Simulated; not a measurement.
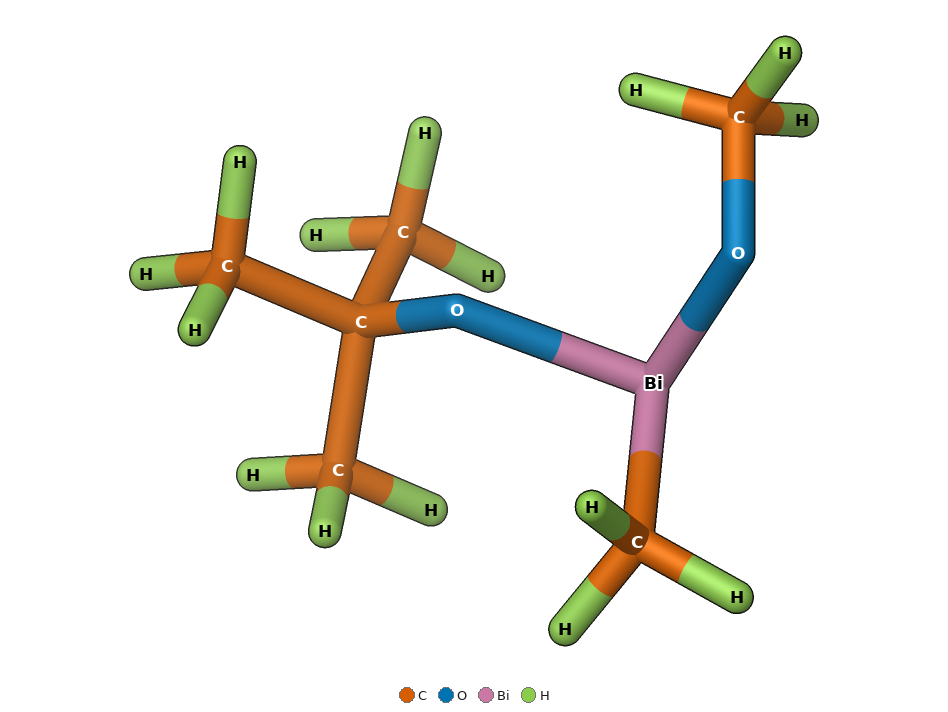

The structure as it stands in the input.

Input:

```yaml
crystal:
  periodic: [false, false, false]
  atoms:
    - {symbol: C, position_ang: [2.091600, 0.022100, -2.740800]}
    - {symbol: O, position_ang: [0.672700, 0.260500, -2.974100]}
    - {symbol: Bi, position_ang: [-0.117000, 1.298200, -1.285400]}
    - {symbol: C, position_ang: [-2.127600, 0.916400, -1.976400]}
    - {symbol: O, position_ang: [-0.120800, -0.552900, -0.183300]}
    - {symbol: C, position_ang: [-0.039200, -0.369900, 1.233600]}
    - {symbol: C, position_ang: [-0.051300, -1.791100, 1.854500]}
    - {symbol: C, position_ang: [1.327300, 0.305800, 1.625200]}
    - {symbol: C, position_ang: [-1.236600, 0.435700, 1.810700]}
    - {symbol: H, position_ang: [2.562600, 1.045400, -2.621400]}
    - {symbol: H, position_ang: [2.192400, -0.552500, -1.823700]}
    - {symbol: H, position_ang: [2.495800, -0.458500, -3.606300]}
    - {symbol: H, position_ang: [-2.486800, 1.599700, -2.842500]}
    - {symbol: H, position_ang: [-2.932700, 1.116400, -1.122500]}
    - {symbol: H, position_ang: [-2.297300, -0.167900, -2.288100]}
    - {symbol: H, position_ang: [-0.009600, -1.712600, 2.978000]}
    - {symbol: H, position_ang: [0.784100, -2.373900, 1.474400]}
    - {symbol: H, position_ang: [-1.032400, -2.292600, 1.586600]}
    - {symbol: H, position_ang: [1.319300, 1.341300, 1.320600]}
    - {symbol: H, position_ang: [1.380400, 0.289300, 2.748400]}
    - {symbol: H, position_ang: [2.119100, -0.234300, 1.145500]}
    - {symbol: H, position_ang: [-1.230800, 0.376500, 2.865100]}
    - {symbol: H, position_ang: [-2.169900, 0.007400, 1.360100]}
    - {symbol: H, position_ang: [-1.198400, 1.491300, 1.435100]}
basis:
  gaussian: {orbitals: def2-SVP}
hamiltonian: {xc: pbe, dispersion: d4}
relax: {f_tol: 0.03, max_steps: 200}
```

What the program printed (its end):

```
mean field -16380.95543007 eV, -601.9890086447 hartree, gradient 1.9e-5 eV, S^2 0.000000; 1 other end points of the search recorded, 0 dependent functions left out
the calculation of the forces begins
reference -16380.95547660 eV, -601.9890103547 hartree; 45, 45 occupied and 168, 168 virtual orbitals, 2380 factors
Total energy: -16381.60758002 eV, -602.0129747132 hartree
Atom 0 at     2.158169     0.933336    -2.306460 Å, force    -0.014294    -0.007710    -0.006104 eV/Å
Atom 1 at     0.813977     0.592882    -2.532300 Å, force     0.024691     0.005193     0.008507 eV/Å
Atom 2 at    -0.724856     1.347237    -1.244218 Å, force    -0.001108     0.004223    -0.003754 eV/Å
Atom 3 at    -2.231215     0.274732    -2.552272 Å, force    -0.000257    -0.006611     0.008321 eV/Å
Atom 4 at    -0.955324    -0.296478     0.119673 Å, force    -0.006500    -0.000663    -0.008331 eV/Å
Atom 5 at    -0.225578    -0.404195     1.339854 Å, force     0.003579     0.002609     0.003267 eV/Å
Atom 6 at    -0.638905    -1.765119     1.926476 Å, force    -0.000233    -0.000983    -0.004205 eV/Å
Atom 7 at     1.290295    -0.385558     1.074712 Å, force    -0.001397    -0.001352     0.000272 eV/Å
Atom 8 at    -0.615108     0.728374     2.307845 Å, force     0.002043     0.000500    -0.000773 eV/Å
Atom 9 at     2.320609     1.991312    -1.974834 Å, force    -0.000039    -0.000422     0.004041 eV/Å
Atom 10 at     2.656958     0.277580    -1.550290 Å, force    -0.007766     0.000591    -0.001713 eV/Å
Atom 11 at     2.721557     0.811985    -3.260335 Å, force     0.002830     0.002394    -0.003577 eV/Å
Atom 12 at    -1.651818    -0.104692    -3.415224 Å, force     0.005846     0.001540     0.003219 eV/Å
Atom 13 at    -3.051535     0.939898    -2.880898 Å, force    -0.002611     0.004246     0.002475 eV/Å
Atom 14 at    -2.608463    -0.558621    -1.930297 Å, force    -0.005473    -0.005291    -0.004463 eV/Å
Atom 15 at    -0.136086    -1.959491     2.895660 Å, force    -0.000078    -0.000088     0.001914 eV/Å
Atom 16 at    -0.375729    -2.574952     1.218021 Å, force     0.001654    -0.002061     0.000191 eV/Å
Atom 17 at    -1.735452    -1.790840     2.082257 Å, force    -0.002208     0.000651     0.001131 eV/Å
Atom 18 at     1.613672     0.609007     0.697737 Å, force     0.002678     0.000108    -0.001414 eV/Å
Atom 19 at     1.874106    -0.594245     1.994562 Å, force     0.000695    -0.000257     0.001217 eV/Å
Atom 20 at     1.549143    -1.142799     0.308323 Å, force     0.000431     0.000186    -0.002241 eV/Å
Atom 21 at    -0.118550     0.620350     3.294049 Å, force    -0.000093     0.001421     0.001551 eV/Å
Atom 22 at    -1.712207     0.732042     2.466163 Å, force    -0.002140     0.000700     0.001153 eV/Å
Atom 23 at    -0.322763     1.718056     1.895095 Å, force    -0.000249     0.001075    -0.000686 eV/Å
Dipole moment:    -0.017359     0.478915     0.201366 e Å
```

Time and hardware: the run behind this (24 atoms in its input) took 92 s on one NVIDIA H100 GPU, with 4 threads (processor not recorded). The GPU was shared, so the time is rough. The program was a development build.
